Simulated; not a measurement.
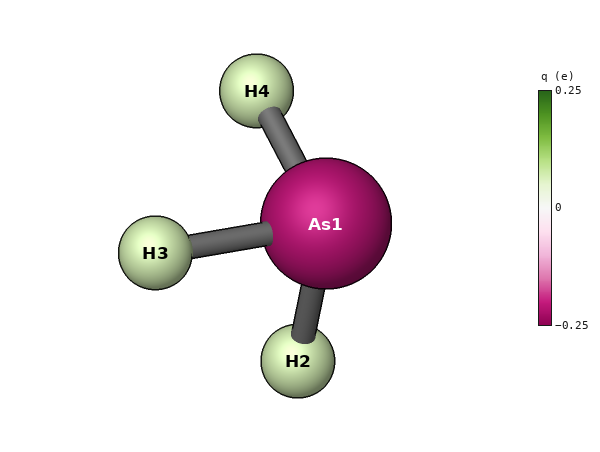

Atoms are coloured by their Mulliken charges. The geometry was computed by an optimisation with PBE0-D4/def2-TZVP. No frequency run is at hand to confirm it as a minimum. Method: RKS PBE0-D4/def2-TZVP.

Give the Mulliken charges atom by atom.

```
atom  value (e)
 As1      −0.21
  H2       0.07
  H3       0.07
  H4       0.07
```

Mulliken values depend strongly on the basis set and can even reverse the polarity of a bond.

The PBE0-D4/def2-TZVP relaxation behind this (4 atoms in its input) needed 1.9 s of wall time on 2 threads (processor not recorded). The program was a development build.
